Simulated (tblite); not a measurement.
# Geometry relaxation of C8H9OP (part 1 of 2)

The run: geometry relaxation of C8H9OP. Method and program: GFN2-xTB geometry optimisation, gas phase (tblite 0.8.0).

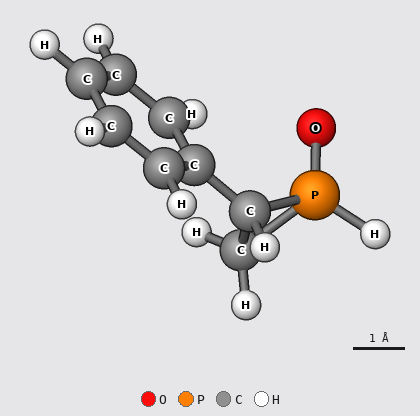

*The starting structure (ball-and-stick view, seen at a tilt).*

Input file:
```
{"job": {"kind": "relax", "xc": "GFN2-xTB", "basis": "xTB"}, "charge": 0, "multiplicity": 1}
O      2.072500     2.319000    -0.446100
P      2.571500     1.001100     0.043300
C      2.157000    -0.532500    -0.846300
C      1.403500    -0.261000     0.458000
C     -0.036500    -0.141100     0.283700
C     -0.621600     0.685900    -0.679100
C     -2.005700     0.761100    -0.803500
C     -2.819800     0.001500     0.041200
C     -2.229700    -0.823900     0.981500
C     -0.873500    -0.896100     1.110600
H      3.894800     0.943400     0.539500
H      1.512500    -0.457200    -1.752000
H      2.826200    -1.391600    -0.805800
H      1.740700    -0.975300     1.273300
H      0.011400     1.290300    -1.328800
H     -2.417300     1.417000    -1.544700
H     -3.904700     0.071200    -0.073500
H     -2.829700    -1.448100     1.666400
H     -0.461500    -1.554400     1.874700
```

The first line tells a small driver script what to run in tblite; the rest is the geometry in Å.

Launched with:
```bash
OMP_NUM_THREADS=1 python <driver script> task.json out
```

The program's output:
```
step      E/eV     max force
  0    -769.31370    2.737
  1    -769.46026    2.085
  2    -769.52061    0.671
  3    -769.55672    0.590
  4    -769.58685    0.647
  5    -769.60391    0.365
  6    -769.62122    0.343
  7    -769.63275    0.297
  8    -769.63979    0.215
  9    -769.64594    0.228
 10    -769.65341    0.309
 11    -769.66002    0.254
 12    -769.66425    0.120
 13    -769.66662    0.096
 14    -769.66830    0.126
 15    -769.66975    0.118
 16    -769.67102    0.069
 17    -769.67210    0.087
 18    -769.67294    0.078
 19    -769.67347    0.056
 20    -769.67380    0.036
 21    -769.67410    0.057
 22    -769.67449    0.068
 23    -769.67499    0.066
 24    -769.67549    0.060
 25    -769.67591    0.042
 26    -769.67626    0.046
 27    -769.67655    0.044
 28    -769.67684    0.049
 29    -769.67717    0.047
 30    -769.67752    0.053
 31    -769.67784    0.054
 32    -769.67808    0.037
 33    -769.67828    0.035
 34    -769.67850    0.044
 35    -769.67876    0.054
 36    -769.67902    0.046
 37    -769.67923    0.033
 38    -769.67940    0.035
 39    -769.67956    0.032
 40    -769.67974    0.038
 41    -769.67994    0.036
 42    -769.68013    0.034
 43    -769.68027    0.028
 44    -769.68039    0.029
 45    -769.68050    0.027
 46    -769.68062    0.026
 47    -769.68074    0.031
 48    -769.68082    0.025
 49    -769.68088    0.016
 50    -769.68094    0.016
 51    -769.68099    0.019
 52    -769.68106    0.022
 53    -769.68115    0.025
 54    -769.68123    0.027
 55    -769.68132    0.024
 56    -769.68141    0.022
 57    -769.68150    0.024
 58    -769.68160    0.030
 59    -769.68173    0.033
 60    -769.68188    0.030
 61    -769.68203    0.032
 62    -769.68217    0.037
 63    -769.68231    0.029
 64    -769.68246    0.030
 65    -769.68261    0.033
 66    -769.68274    0.029
 67    -769.68285    0.024
 68    -769.68294    0.020
 69    -769.68300    0.019
 70    -769.68304    0.015
 71    -769.68306    0.016
 72    -769.68309    0.015
 73    -769.68313    0.020
 74    -769.68316    0.019
 75    -769.68320    0.013
 76    -769.68324    0.017
 77    -769.68328    0.021
 78    -769.68332    0.020
 79    -769.68336    0.015
 80    -769.68339    0.014
 81    -769.68342    0.018
 82    -769.68346    0.020
 83    -769.68352    0.020
 84    -769.68358    0.019
 85    -769.68362    0.018
 86    -769.68366    0.015
 87    -769.68371    0.018
 88    -769.68375    0.014
 89    -769.68379    0.016
 90    -769.68381    0.016
 91    -769.68384    0.014
 92    -769.68386    0.010
```

Trajectory as extended XYZ (Å, eV, eV/Å), 12 of the 93 frames kept, from step=0 to step=92:
```
19
Properties=species:S:1:pos:R:3:forces:R:3 step=0 energy=-769.31370
O     2.0725    2.3190   -0.4461    0.8590  -1.0740   0.5000
P     2.5715    1.0011    0.0433   -0.0750   2.0590  -1.4680
C     2.1570   -0.5325   -0.8463    0.5860   0.0660  -1.0730
C     1.4035   -0.2610    0.4580    0.3210  -2.0820   1.7480
C    -0.0365   -0.1411    0.2837   -0.9260   0.3220   0.5180
C    -0.6216    0.6859   -0.6791    0.0660   0.0140   0.0140
C    -2.0057    0.7611   -0.8035    0.3470  -0.5180   0.6050
C    -2.8198    0.0015    0.0412   -0.0940   0.4170  -0.5830
C    -2.2297   -0.8239    0.9815   -1.2010  -0.4730   0.4660
C    -0.8735   -0.8961    1.1106    0.7920   0.0230   0.0940
H     3.8948    0.9434    0.5395   -0.7310  -0.1220   0.0170
H     1.5125   -0.4572   -1.7520    0.7730  -0.1070   0.6710
H     2.8262   -1.3916   -0.8058   -0.2180   0.2360  -0.2850
H     1.7407   -0.9753    1.2733   -0.6880   0.7700  -0.7570
H     0.0114    1.2903   -1.3288   -0.2220  -0.1970   0.2460
H    -2.4173    1.4170   -1.5447   -0.2110   0.0870  -0.1220
H    -3.9047    0.0712   -0.0735    0.4180  -0.1050   0.1690
H    -2.8297   -1.4481    1.6664    0.1340   0.4680  -0.5270
H    -0.4615   -1.5544    1.8747    0.0700   0.2150  -0.2350
19
Properties=species:S:1:pos:R:3:forces:R:3 step=8 energy=-769.63979
O     2.1482    2.3703   -0.4757    0.0030  -0.0540  -0.1090
P     2.5415    1.0315   -0.0329    0.0350  -0.1580  -0.0430
C     2.2023   -0.5336   -0.8729   -0.0060   0.1130  -0.0340
C     1.4181   -0.3017    0.4692   -0.0890  -0.0540  -0.1310
C    -0.0430   -0.1318    0.3328   -0.0670  -0.0440  -0.0300
C    -0.6120    0.6869   -0.6374   -0.0520  -0.0280  -0.0270
C    -1.9867    0.7513   -0.7787   -0.0090   0.0570   0.0060
C    -2.8151    0.0010    0.0362   -0.0290  -0.0120   0.0870
C    -2.2584   -0.8265    0.9961    0.0020   0.0330   0.0470
C    -0.8842   -0.8839    1.1438   -0.1030  -0.1010   0.0330
H     3.7751    0.9207    0.5654    0.0290  -0.0270   0.1820
H     1.5786   -0.4747   -1.7566    0.0200  -0.0670  -0.0180
H     2.8780   -1.3807   -0.8811    0.0010   0.2150   0.0090
H     1.6895   -0.9753    1.2752    0.1080   0.0920  -0.0340
H     0.0096    1.2699   -1.2962    0.0950   0.0490   0.0170
H    -2.4199    1.3931   -1.5308    0.0310   0.0240  -0.0290
H    -3.8887    0.0643   -0.0684    0.0290  -0.0270  -0.0340
H    -2.8974   -1.4259    1.6290    0.0420   0.0060   0.0020
H    -0.4455   -1.5455    1.8756   -0.0390  -0.0180   0.1050
19
Properties=species:S:1:pos:R:3:forces:R:3 step=17 energy=-769.67210
O     2.1837    2.3645   -0.5361    0.0060  -0.0070   0.0100
P     2.5364    1.0289   -0.0496    0.0150   0.0320  -0.0510
C     2.2090   -0.5214   -0.9013    0.0120   0.0010   0.0350
C     1.4092   -0.3068    0.4386   -0.0350  -0.0430  -0.0380
C    -0.0549   -0.1607    0.3325   -0.0410   0.0060  -0.0280
C    -0.6175    0.6745   -0.6272   -0.0070   0.0150  -0.0280
C    -1.9895    0.7581   -0.7707   -0.0290  -0.0180   0.0160
C    -2.8195    0.0058    0.0437   -0.0210  -0.0330   0.0010
C    -2.2713   -0.8209    1.0094    0.0060   0.0100   0.0060
C    -0.8985   -0.8969    1.1577    0.0210  -0.0300   0.0070
H     3.7202    0.8975    0.6497   -0.0130   0.0220   0.0180
H     1.5983   -0.4884   -1.7966    0.0740   0.0140   0.0440
H     2.9246   -1.3307   -0.8942   -0.0440  -0.0040  -0.0110
H     1.7247   -0.9550    1.2475    0.0240  -0.0220   0.0030
H     0.0257    1.2639   -1.2602    0.0220   0.0250  -0.0440
H    -2.4141    1.4032   -1.5269    0.0250   0.0000   0.0370
H    -3.8906    0.0564   -0.0765   -0.0310   0.0180  -0.0030
H    -2.9124   -1.4175    1.6428    0.0090   0.0380   0.0000
H    -0.4732   -1.5453    1.9100    0.0050  -0.0240   0.0260
19
Properties=species:S:1:pos:R:3:forces:R:3 step=25 energy=-769.67591
O     2.1904    2.3617   -0.5503   -0.0190  -0.0040  -0.0030
P     2.5351    1.0307   -0.0465    0.0180   0.0020  -0.0280
C     2.2251   -0.5217   -0.9003    0.0010  -0.0080  -0.0070
C     1.4062   -0.3120    0.4257   -0.0070  -0.0330  -0.0150
C    -0.0584   -0.1766    0.3189   -0.0140   0.0290  -0.0010
C    -0.6203    0.6661   -0.6354   -0.0300   0.0020  -0.0080
C    -1.9931    0.7548   -0.7685   -0.0290  -0.0060   0.0010
C    -2.8242    0.0025    0.0450   -0.0020   0.0030   0.0220
C    -2.2743   -0.8199    1.0140    0.0120   0.0000  -0.0040
C    -0.9003   -0.9065    1.1536    0.0060   0.0150  -0.0040
H     3.7018    0.9147    0.6801    0.0180   0.0010   0.0320
H     1.6333   -0.4733   -1.8056    0.0080   0.0220  -0.0060
H     2.9233   -1.3450   -0.8940    0.0180   0.0120   0.0130
H     1.7324   -0.9568    1.2328   -0.0120  -0.0220   0.0340
H     0.0179    1.2632   -1.2691    0.0130  -0.0310   0.0060
H    -2.4154    1.4146   -1.5119   -0.0080  -0.0100  -0.0020
H    -3.8964    0.0606   -0.0723    0.0090   0.0110   0.0160
H    -2.9165   -1.3994    1.6621    0.0150   0.0120  -0.0170
H    -0.4765   -1.5485    1.9142    0.0010   0.0040  -0.0300
19
Properties=species:S:1:pos:R:3:forces:R:3 step=33 energy=-769.67828
O     2.1846    2.3471   -0.5600    0.0010   0.0220   0.0030
P     2.5394    1.0249   -0.0406   -0.0180   0.0240   0.0050
C     2.2410   -0.5251   -0.9001    0.0130   0.0090   0.0020
C     1.4042   -0.3192    0.4152   -0.0150  -0.0170  -0.0080
C    -0.0604   -0.1805    0.3062   -0.0180   0.0100  -0.0030
C    -0.6278    0.6602   -0.6461   -0.0110   0.0010  -0.0130
C    -2.0019    0.7556   -0.7680   -0.0060  -0.0040   0.0000
C    -2.8296    0.0096    0.0548    0.0140   0.0100   0.0190
C    -2.2731   -0.8137    1.0192    0.0000  -0.0070   0.0020
C    -0.8987   -0.9061    1.1478   -0.0060  -0.0020  -0.0070
H     3.6905    0.9318    0.7152    0.0050  -0.0180   0.0080
H     1.6687   -0.4519   -1.8166   -0.0010  -0.0200   0.0080
H     2.9358   -1.3506   -0.8906    0.0070   0.0000   0.0030
H     1.7190   -0.9649    1.2269    0.0140  -0.0160   0.0020
H     0.0145    1.2464   -1.2852   -0.0180   0.0030  -0.0180
H    -2.4300    1.4157   -1.5081    0.0110  -0.0110  -0.0080
H    -3.9032    0.0712   -0.0513    0.0290   0.0160   0.0120
H    -2.9132   -1.3884    1.6727    0.0120  -0.0080   0.0010
H    -0.4696   -1.5530    1.9009   -0.0120   0.0080  -0.0070
19
Properties=species:S:1:pos:R:3:forces:R:3 step=42 energy=-769.68013
O     2.1813    2.3484   -0.5519   -0.0110   0.0120   0.0170
P     2.5338    1.0268   -0.0295   -0.0030   0.0120  -0.0050
C     2.2572   -0.5215   -0.8994    0.0080  -0.0010  -0.0040
C     1.4019   -0.3278    0.4035   -0.0220   0.0090   0.0030
C    -0.0614   -0.1874    0.2877   -0.0290   0.0090   0.0150
C    -0.6339    0.6507   -0.6643   -0.0050  -0.0070  -0.0090
C    -2.0089    0.7545   -0.7684    0.0000  -0.0100  -0.0100
C    -2.8319    0.0227    0.0715    0.0020   0.0030  -0.0100
C    -2.2711   -0.8082    1.0266   -0.0090   0.0070  -0.0080
C    -0.8962   -0.9072    1.1379   -0.0170  -0.0170  -0.0010
H     3.6715    0.9327    0.7457    0.0190  -0.0050   0.0020
H     1.6978   -0.4524   -1.8237   -0.0010  -0.0090  -0.0050
H     2.9560   -1.3431   -0.8782    0.0170  -0.0050  -0.0120
H     1.7113   -0.9771    1.2149    0.0060   0.0000   0.0000
H    -0.0018    1.2313   -1.3188    0.0170  -0.0160   0.0010
H    -2.4397    1.4073   -1.5136    0.0010   0.0020   0.0170
H    -3.9054    0.1010   -0.0184    0.0090  -0.0040   0.0090
H    -2.9057   -1.3852    1.6838    0.0110   0.0200   0.0030
H    -0.4646   -1.5563    1.8872    0.0080  -0.0010  -0.0020
```

The GFN2-xTB geometry optimisation behind this (19 atoms in its input) took 0.65 s of wall time on one thread of Arm Neoverse V2, with a peak memory of 0.18 GiB. The host was shared with other jobs, which can slow a run.
